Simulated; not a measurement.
Geometry relaxation, with input and output: LiPb$_{2}$O$_{3}$

The run: geometry relaxation of LiPb$_{2}$O$_{3}$ (P6/mmm, 6 atoms in the cell). Method and program: DFT PBE, scalar-relativistic, plane waves, PAW, no spin polarisation.

The structure was made by swapping elements on the sites of another compound; it need not be a known phase. It belongs to a series of runs on one base structure; here: ScCo3B2 type (P6/mmm, No. 191).

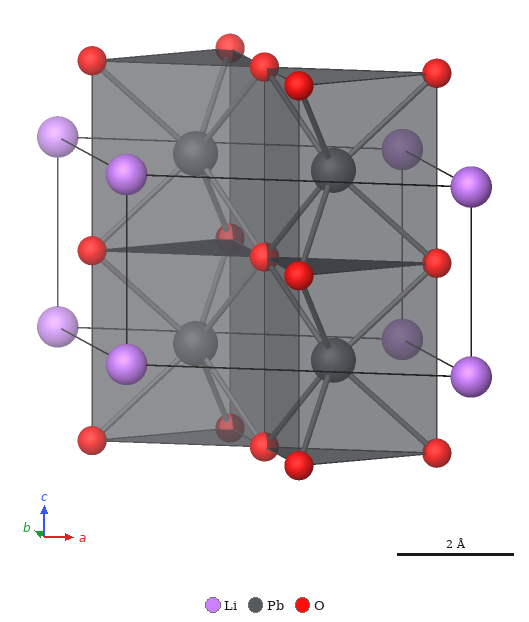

The input geometry (polyhedral view of the cell of the calculation, seen slightly off an axis; polyhedra are completed across the faces of the cell). An atom can appear more than once, as a periodic image.

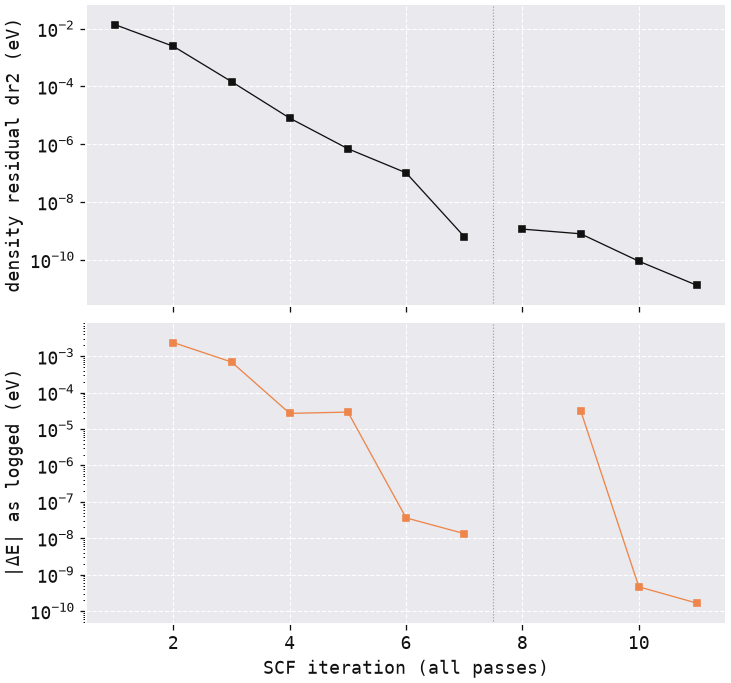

Convergence of the self-consistent field: density residual dr2 and size of the energy change against the SCF iteration. The dotted lines part the SCF passes of the relaxation: geometry steps, rejected trials and re-solves on a re-selected basis. The passes take 7 and 4 iterations.

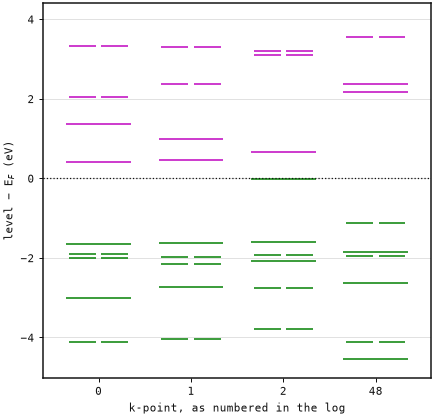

Kohn–Sham levels near the Fermi level (dotted) at the few k-points that the log prints; levels within 0.02 eV of each other stand side by side. The system is metallic on the full mesh.

These pictures come from the run below.

**The input**
```yaml
crystal:
  lattice:
    - [6.2932147993, 0.0, 0.0]
    - [-3.1466073997, 5.4500838877, 0.0]
    - [0.0, 0.0, 3.2948646871]
  atoms:
    - { symbol: Li, position: [0.0, 0.0, 0.0] }
    - { symbol: Pb, position: [0.3333333333, 0.6666666667, 0.0] }
    - { symbol: Pb, position: [0.6666666667, 0.3333333333, 0.0] }
    - { symbol: O, position: [0.5, 0.0, 0.5] }
    - { symbol: O, position: [0.5, 0.5, 0.5] }
    - { symbol: O, position: [0.0, 0.5, 0.5] }
basis:
  ecutwfc: 420
kpoints:
  mp_grid: { grid: [6, 6, 12] }
hamiltonian:
  xc: pbe
scf:
  occupations: { method: gaussian, width: 0.1 }
output:
  forces: true
  stress: true
  eigenvalues: true
relax:
  adjacent_minimum: "off"
  f_tol: 0.01
  max_steps: 80
  cell: { stress_tol: 0.05 }
```

Command:
```bash
dft run input.yaml --threads 1 --pin off --max-ram 2560MiB --backend cpu --events-out ev --progress --plain --runs-dir out
```

**Output**
```
Engine: dft, x86_64-unknown-linux-gnu
Pseudopotentials: kind: paw
Pseudopotential: Li, paw, valence charge 3, recommended cutoff 420 eV (normal), Li.paw
Pseudopotential: Pb, paw, valence charge 14, recommended cutoff 420 eV (normal), Pb.paw
Pseudopotential: O, paw, valence charge 6, recommended cutoff 420 eV (normal), O.paw
Functional definition: PBE
  parameter kappa = 0.804
  parameter beta = 0.06672455060314922
  exchange = pbe_x(kappa = kappa, mu = beta*pi^2/3)
  correlation = pbe_c(beta = beta)
Crystal: 6 atoms, lattice volume = 113.009 Å³
Basis set: ecut = 420 eV, 2231 PW (Γ), exchange–correlation on 90×90×48 points (8 copies of the dense FFT grid, shifted against one another)
Bands: 31, of which v1, the nominal top of the filled ones, is band 25 counted from 1 (24 counted from 0)
Symmetry: 24 space group operations
Space group: P6/mmm (ITA 191), of the structure as read, at distance tolerance 4.8e-5 Å
k-points: 49 of 432
Non-local potential: Li, projectors of the file, l = 0: 3, l = 1: 2, l = 2: 1
Non-local potential: Pb, projectors of the file, l = 0: 2, l = 1: 2, l = 2: 2, l = 3: 2
Non-local potential: O, projectors of the file, l = 0: 2, l = 1: 2, l = 2: 1
PAW form: soft (Blöchl's): semilocal exchange-correlation on the pseudo side does not see the compensation charge
PAW one-centre angular grid: Li, 110 points (default); XC on 64 Gauss nodes
PAW one-centre angular grid: Pb, 590 points (default); XC on 64 Gauss nodes
PAW one-centre angular grid: O, 110 points (default); XC on 64 Gauss nodes
Initial density: superposition of atomic densities (neutral atoms: chi_scale 0, normalization atom), corrected by the library's trained network
Initial wavefunctions: pseudopotential atomic-orbital guess
Functional: x = pbe(κ = 0.804, μ = 0.2195149727645171), c = pbe(β = 0.06672455060314922)
SCF iter   1: F=—  HF=-25716.312189 eV  |F-HF|=—  |Δ(HF+E_count)|=         —  Δρ=3.01e-3  dr2=1.37e-2  ethr=1.77e-3  ⟨swp⟩=7.2  Hψ=7609  notcnv=0
preconditioner: auto → LDOS  [metal: Δε(μ)=0.022 eV  Ē_g=14.046 eV  σ=0.100 eV  W_gap=0.12  n_scr=32 (ndim 8)  ℏωp=23.9 eV  f_vac=0.170  D(μ)=2.90/eV (n_scr^D=14)  β→1.0]
SCF iter   2: F=—  HF=-25716.309798 eV  |F-HF|=—  |Δ(HF+E_count)|=   2.39e-3  Δρ=1.37e-3  dr2=2.46e-3  ethr=2.79e-5  ⟨swp⟩=3.0  Hψ=3270  notcnv=0  defer=26
SCF iter   3: F=—  HF=-25716.309101 eV  |F-HF|=—  |Δ(HF+E_count)|=   6.97e-4  Δρ=4.13e-4  dr2=1.47e-4  ethr=5.03e-6  ⟨swp⟩=2.1  Hψ=2559  notcnv=0  defer=26
SCF iter   4: F=—  HF=-25716.309074 eV  |F-HF|=—  |Δ(HF+E_count)|=   2.70e-5  Δρ=7.70e-5  dr2=8.03e-6  ethr=2.99e-7  ⟨swp⟩=2.0  Hψ=2476  notcnv=0  defer=26
SCF iter   5: F=—  HF=-25716.309045 eV  |F-HF|=—  |Δ(HF+E_count)|=   2.93e-5  Δρ=3.32e-5  dr2=7.01e-7  ethr=1.64e-8  ⟨swp⟩=2.7  Hψ=2479  notcnv=0  defer=26
SCF iter   6: F=—  HF=-25716.309045 eV  |F-HF|=—  |Δ(HF+E_count)|=   3.62e-8  Δρ=9.85e-6  dr2=1.03e-7  ethr=2.04e-10  ⟨swp⟩=10.1  Hψ=6976  notcnv=0
SCF iter   7: F=-25716.309045 eV  HF=-25716.309045 eV  |F-HF|=4.87e-10  |Δ(HF+E_count)|=   1.34e-8  Δρ=9.05e-7  dr2=6.34e-10  ethr=2.04e-10  ⟨swp⟩=5.0  Hψ=4717  notcnv=0
SCF 1 converged in 7 iterations: F = -25716.309045 eV  dr2 = 6.34e-10
  greatest PAW one-centre occupation: 1.000 electrons in one spin orbital (limit 2), on the Li atom at site 0 (counted from 0), in its partial waves of l = 0
relax step   1: F+E_penalty+E_count = -25716.30904479 eV  Δ(F+E_penalty+E_count) = +0.000e0 eV  max|allowed force component| = 1.403e-16 eV/Å  Δτ_max = 0.0000 Å  P = -0.026 GPa  Ω = 113.009 Å³  (7 SCF iters, dr2 threshold 1.00e-7 eV, accepted)
Initial density: handed on by an earlier stage of this run
Initial wavefunctions: pseudopotential atomic-orbital guess (no wavefunctions were taken with the density)
iter 1 solved again at ethr=3.06e-8 eV; its pass at ethr=3.10e-3 eV (dr2=1.50e-5 eV) is discarded
SCF iter   1: F=—  HF=-25716.309077 eV  |F-HF|=—  |Δ(HF+E_count)|=         —  Δρ=1.10e-6  dr2=1.16e-9  ethr=3.06e-8  ⟨swp⟩=3.9  Hψ=11643  notcnv=0
eigensolver tolerance schedule: the retry pair's looser diagonalisation over-reported the residual by 12909.17 of it (diagonalisation noise at 0.15 of the residual, at the tolerance the schedule requests for it); recorded, not acted on — ethr = c·dr2/N_el stays at c = 1.0e-1
preconditioner: auto → LDOS  [metal: Δε(μ)=0.030 eV  Ē_g=13.988 eV  σ=0.100 eV  W_gap=0.17  n_scr=32 (ndim 8)  ℏωp=23.9 eV  f_vac=0.172  D(μ)=2.90/eV (n_scr^D=14)  β→1.0]
SCF iter   2: F=—  HF=-25716.309045 eV  |F-HF|=—  |Δ(HF+E_count)|=   3.22e-5  Δρ=8.15e-7  dr2=7.99e-10  ethr=2.37e-12  ⟨swp⟩=4.1  Hψ=4055  notcnv=0
SCF iter   3: F=—  HF=-25716.309045 eV  |F-HF|=—  |Δ(HF+E_count)|=  4.62e-10  Δρ=3.24e-7  dr2=8.99e-11  ethr=1.63e-12  ⟨swp⟩=2.0  Hψ=2715  notcnv=0
SCF iter   4: F=-25716.309045 eV  HF=-25716.309045 eV  |F-HF|=3.64e-12  |Δ(HF+E_count)|=  1.64e-10  Δρ=9.16e-8  dr2=1.31e-11  ethr=1.00e-12  ⟨swp⟩=6.7  Hψ=6067  notcnv=0
SCF 2 converged in 4 iterations: F = -25716.309045 eV  dr2 = 1.31e-11
relax step   2: F+E_penalty+E_count = -25716.30904479 eV  Δ(F+E_penalty+E_count) = -1.091e-10 eV  max|allowed force component| = 1.187e-16 eV/Å  Δτ_max = 0.0000 Å  P = -0.026 GPa  Ω = 113.009 Å³  stress off target by 2.93e-2 GPa  SCF on the basis re-selected at this cell (its energy is not comparable with the rows above)  (4 SCF iters)
basis re-selected at this cell: Δ(F+E_penalty+E_count) = -1.091e-10 eV, ΔP = -0.000 GPa vs the last step (what re-selecting the basis moved, of the pressure what is left beyond the Pulay correction that the steps carried, after the strain that the cell walked since its last selection, with what the two solves' SCF thresholds leave and, on support functions, any second-order correction that the steps lacked; it is no measure of the basis error at this ecutwfc). This SCF's stress stands 2.93e-2 GPa from its target on what of the cell is left free (relax.cell.stress_tol is 5.00e-2 GPa) and its largest allowed force component is 1.19e-16 eV/Å (relax.f_tol is 1.00e-2 eV/Å): within both
SCF converged after 4 iterations
Free energy (F): -25716.309045 eV
Harris-Foulkes:  -25716.309045 eV  (|F-HF|=3.64e-12)
Internal energy: -25716.294556 eV  (E = F + TS)
E sigma→0 (E₀):  -25716.301800 eV
Entropy (-TS):   -0.014489 eV (-2.415 meV/atom)
Fermi energy:    6.983174 eV
--- Per-component energies (eV) ---
  E_band       = -259.249456
  E_kinetic    = 1115.545385
  E_local      = -4326.576270  (includes V_loc(G=0)·N_el)
  E_nonlocal   = 813.202448
  E_hartree    = 1742.161575
  E_xc         = -671.809992
  E_vxc        = -558.675346  (∫ρ·V_xc dr)
  E_paw        = -21304.805486  (= ΣΔE_a)
  E_vpaw       = -787.076013  (= ΣTr[D̂ρ^β])
  E_aug_tail   = 0.007100  (compensation charges beyond the density's cutoff)
  E_ewald      = -3084.019317
  E_smearing   = -0.014489  (= −TS)
  E_closure    = 0.000000  (closes the sum)
  Σ components = -25716.309045   (vs F -25716.309045, Δ=0.00e0)
--- Forces (eV/Å), atoms counted from 1 ---
  atom   1  Li    -0.00000000    -0.00000000    -0.00000000
  atom   2  Pb    -0.00000000    -0.00000000    -0.00000000
  atom   3  Pb     0.00000000     0.00000000     0.00000000
  atom   4  O     -0.00000000     0.00000000     0.00000000
  atom   5  O      0.00000000    -0.00000000     0.00000000
  atom   6  O      0.00000000     0.00000000    -0.00000000
  max |Σ_I F_I| component: 9.25e-18 eV/Å
--- Stress (GPa, compression-positive) ---
       -0.029347       0.000000      -0.000000
        0.000000      -0.029347      -0.000000
       -0.000000      -0.000000      -0.018125
  P = ⅓ Tr σ = -0.0256 GPa (-0.256 kbar)
--- Band table (eV; the first three rows and the last of 49) ---
  k-point 0: bands = ["-42.6763", "-11.0951", "-10.5633", "-10.5633", "-9.4480", "-9.3676", "-9.2725", "-9.2725", "-9.1792", "-9.1792", "-9.0905", "-9.0905", "-8.8254", "-8.8254", "-2.0526", "0.8762", "2.8659", "2.8659", "3.9703", "4.9886", "4.9886", "5.0875", "5.0875", "5.3349", "7.3878", "8.3581", "9.0324", "9.0324", "10.3222", "10.3222", "14.8203"]
  k-point 1: bands = ["-42.6762", "-11.0522", "-10.5877", "-10.5877", "-9.4160", "-9.3487", "-9.2701", "-9.2701", "-9.2210", "-9.2210", "-9.1065", "-9.1065", "-8.7398", "-8.7398", "-1.9612", "0.5989", "2.9497", "2.9497", "4.2565", "4.8241", "4.8241", "5.0050", "5.0050", "5.3505", "7.4529", "7.9756", "9.3476", "9.3476", "10.2919", "10.2919", "14.8333"]
  k-point 2: bands = ["-42.6758", "-10.9322", "-10.6524", "-10.6524", "-9.3284", "-9.2963", "-9.2804", "-9.2804", "-9.2638", "-9.2638", "-9.1499", "-9.1499", "-8.5615", "-8.5615", "-1.6831", "-0.0152", "3.1876", "3.1876", "4.2333", "4.2333", "4.9137", "5.0510", "5.0510", "5.3925", "6.9749", "7.6455", "10.0912", "10.0912", "10.1829", "10.1829", "13.6002"]
  k-point 48: bands = ["-42.6743", "-10.8982", "-10.7063", "-10.7063", "-9.3734", "-9.3094", "-9.2944", "-9.2944", "-9.1886", "-9.0080", "-9.0080", "-8.6398", "-8.6398", "-8.0412", "-0.7823", "-0.7823", "2.4378", "2.8729", "2.8729", "4.3416", "5.0395", "5.0395", "5.1248", "5.8585", "5.8585", "9.1644", "9.3655", "10.5292", "10.5292", "12.1785", "12.1785"]
--- Relaxed structure (1 steps of the walk, 1 accepted, 1 SCFs on fresh bases) ---
  F+E_penalty+E_count = -25716.30904479 eV   max|allowed force component| = 1.187e-16 eV/Å   (the final SCF, on the basis selected at the relaxed cell)
  cell:  # Å, volume = 113.0091 Å³
    - [6.293214799319638, 2.8867472896131488e-11, 0.0]
    - [-3.146607399684819, 5.45008388766856, 0.0]
    - [0.0, 0.0, 3.2948646871]
  atoms:
    - { symbol: Li, position: [0.0, 0.0, 0.0] }
    - { symbol: Pb, position: [0.3333333333333333, 0.6666666666666667, 0.0] }
    - { symbol: Pb, position: [0.6666666666666669, 0.3333333333333333, 0.0] }
    - { symbol: O, position: [0.49999999999999994, -4.0389678347315804e-28, 0.5] }
    - { symbol: O, position: [0.5, 0.5, 0.5] }
    - { symbol: O, position: [0.0, 0.49999999999999994, 0.5] }
```

**Trajectory as extended XYZ (Å, eV, eV/Å), 2 frames, from step=1 to step=2**
```
6
Lattice="6.2932 0.0000 0.0000 -3.1466 5.4501 0.0000 0.0000 0.0000 3.2949" Properties=species:S:1:pos:R:3:forces:R:3 step=1 energy=-25716.30905 pressure_GPa=-0.03
Li    0.0000    0.0000    0.0000    0.0000   0.0000   0.0000
Pb    0.0000    3.6334    0.0000    0.0000   0.0000   0.0000
Pb    3.1466    1.8167    0.0000    0.0000   0.0000   0.0000
O     3.1466    0.0000    1.6474    0.0000   0.0000   0.0000
O     1.5733    2.7250    1.6474    0.0000   0.0000   0.0000
O    -1.5733    2.7250    1.6474    0.0000   0.0000   0.0000
6
Lattice="6.2932 0.0000 0.0000 -3.1466 5.4501 0.0000 0.0000 0.0000 3.2949" Properties=species:S:1:pos:R:3:forces:R:3 step=2 energy=-25716.30905 pressure_GPa=-0.03
Li    0.0000    0.0000    0.0000    0.0000   0.0000   0.0000
Pb    0.0000    3.6334    0.0000    0.0000   0.0000   0.0000
Pb    3.1466    1.8167    0.0000    0.0000   0.0000   0.0000
O     3.1466    0.0000    1.6474    0.0000   0.0000   0.0000
O     1.5733    2.7250    1.6474    0.0000   0.0000   0.0000
O    -1.5733    2.7250    1.6474    0.0000   0.0000   0.0000
```

**Results in brief**

| quantity | value |
| --- | --- |
| outcome | converged |
| space group (tolerance 0.01 Å) | P6/mmm (191) |
| electrons treated | 49 |
| free energy | −25716.3090 eV |
| Fermi energy | 6.983 eV |
| gap on the k-point mesh | none (metallic) |
| pressure | −0.03 GPa |
| final volume | 113.01 Å³ |
| largest force (length of the vector) at the end | under 0.001 eV/Å |
| final cell | a = 6.293 Å, b = 6.293 Å, c = 3.295 Å, α = 90.00°, β = 90.00°, γ = 120.00° |
| hardware | 1 thread of Oxide Virtual Turin-like (Zen 5), 32 GiB of memory available, shared host |
| wall time | 21 s |
| peak memory | 0.49 GiB |

**Remarks**

Spin–orbit coupling is left out, which matters for Pb. The cell holds an odd number of electrons but the run has no spin polarisation, so a band is left half filled.
